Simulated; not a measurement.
# The crystal structure of BaPbO₃

BaPbO₃, tetragonal, space group I4/mcm (No. 140), a = 5.988 Å and c = 8.713 Å. The picture shows the structure after relaxing cell and atoms with PBEsol.

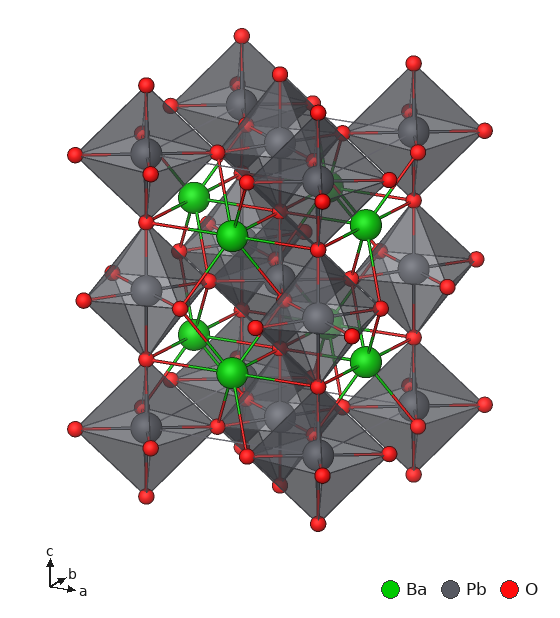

The Pb atoms sit inside the shaded polyhedra. The frame is the conventional cell. Atoms beyond the cell are drawn where they complete the neighbours of those inside.

Around each Ba lie eight O, four at 2.73 Å and four at 2.99 Å. Around each Pb lie six O, at the corners of an octahedron, 2.17–2.18 Å away. The PbO₆ octahedra share corners with one another. Taken together, the bonds run through the whole crystal in three dimensions.

The conventional cell holds 4 formula units in 312.4 Å³, which makes a density of 8.35 g/cm³. This arrangement was built for the calculation; it isn't taken from a measured crystal.

Run time: 21 s on 4 threads of Arm Neoverse V1, shared host (cell relaxation, PBEsol, BaPbO3, 10 atoms, k-mesh 8×8×8, cutoff 420 eV).
